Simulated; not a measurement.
# The band structure of honeycomb SnTe, 2 layers

Honeycomb SnTe, 2 layers; a = 4.180 Å in the plane. The bands below were taken from a PBE calculation with spin–orbit coupling by the program (a plane-wave cutoff of 420 eV and 12 × 12 × 1 k-points). Zero is the top of the valence band.

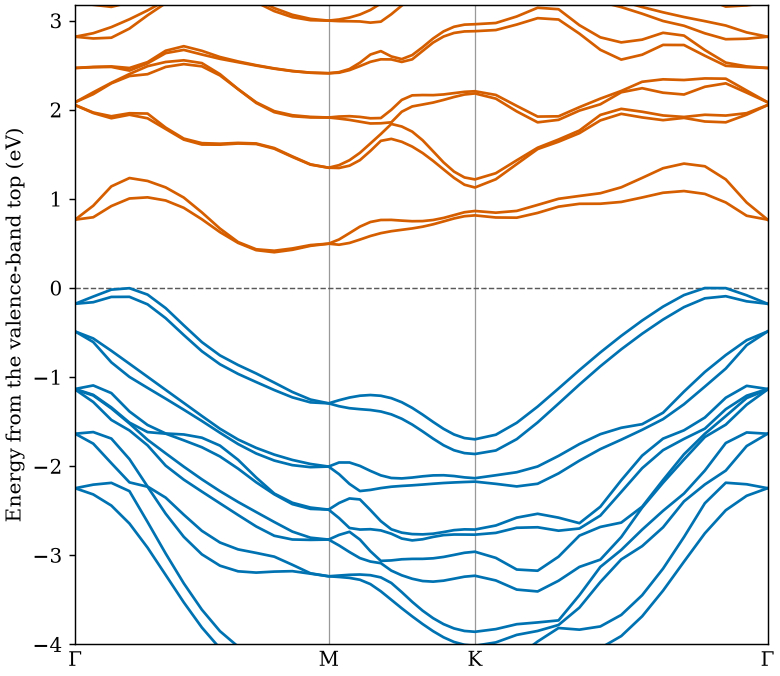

Along this path the valence-band top lies between Γ and K (about 21 % of the way from Γ) and the conduction-band bottom between M and Γ (about 21 % of the way from M). The gap between them is 0.40 eV and indirect; the smallest vertical gap is 0.89 eV, between Γ and M (about 7 % of the way from Γ). Another maximum, between Γ and M (about 21 % of the way from Γ), lies only 2 meV lower. PBE as a rule gives too small a gap, so the measured one is probably larger.

| point | highest filled (eV) | lowest empty (eV) | difference (eV) |
| --- | --- | --- | --- |
| Γ | −0.18 | 0.77 | 0.94 |
| M | −1.29 | 0.50 | 1.79 |
| K | −1.70 | 0.82 | 2.51 |

Cost of the run (SCF and bands, PBE, spin-orbit, SnTe, 4 atoms, k-mesh 12×12×1, cutoff 420 eV): 2.1 min of wall time on 4 threads of Intel Xeon Platinum 8375C at 2.90GHz (Ice Lake), shared host.
